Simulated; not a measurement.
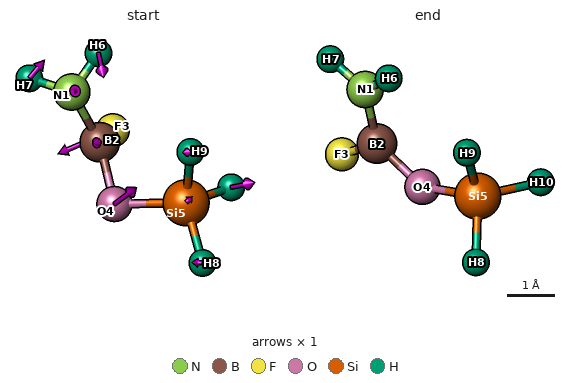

The structure of BSiNH5OF (coarse preliminary run) before (left) and after (right) a relaxation, at one scale. The purple arrows give the displacements, at their true length.

Style: ball-and-stick. Shown from a free direction.

The start comes from a force field.

Level of theory: RKS PBE-D4/def2-SVP.

Input file:
```yaml
crystal:
  periodic: [false, false, false]
  atoms:
    - {symbol: N, position_ang: [-1.240700, 0.603400, 1.204600]}
    - {symbol: B, position_ang: [-0.445800, 0.874000, -0.051200]}
    - {symbol: F, position_ang: [0.298400, 2.093200, -0.197500]}
    - {symbol: O, position_ang: [-0.402800, -0.079400, -1.151000]}
    - {symbol: Si, position_ang: [0.815000, -1.195200, -0.861200]}
    - {symbol: H, position_ang: [-0.640500, 0.684000, 2.009800]}
    - {symbol: H, position_ang: [-1.898500, 1.473800, 1.288600]}
    - {symbol: H, position_ang: [0.882800, -2.183600, -1.915600]}
    - {symbol: H, position_ang: [0.613600, -1.850500, 0.488700]}
    - {symbol: H, position_ang: [2.101600, -0.470800, -0.812400]}
basis:
  gaussian: {orbitals: def2-SVP}
hamiltonian: {xc: pbe, dispersion: d4}
relax: {f_tol: 0.03, max_steps: 200}
```

Launched with:
```bash
dft run in.yaml --threads 4 --pin off --events-out ev --progress --plain --max-ram 10444MiB
```

**What changed between the two?**

The atom that moves furthest after the best rigid fit is F3 (1.30 Å). By element the largest moves are F 1.30 Å, O 0.78 Å, H 0.76 Å, N 0.40 Å, B 0.30 Å, Si 0.20 Å. Among the contacts that change: N1–B2 1.511 → 1.413 Å, B2–F3 1.436 → 1.349 Å, B2–O4 1.456 → 1.376 Å, N1–H7 1.094 → 1.019 Å. Among the angles between lasting bonds that change: B2–O4–Si5 109.1° → 136.8°, B2–N1–H7 103.7° → 121.7°, B2–N1–H6 109.7° → 123.9°. Among other motions, groups turn about B2–O4 by about 85°, O4–Si5 by about 45°. After 13 accepted moves (14 points after the start) the energy has fallen by 140.0 kJ/mol. Largest force component: 2.4 eV/Å at the start, 0.013 eV/Å at the end. The line search rejected the trial step at point 10 of the run, counted from 0. The run took 15 s on 4 threads of Arm Neoverse V2, on a shared host.
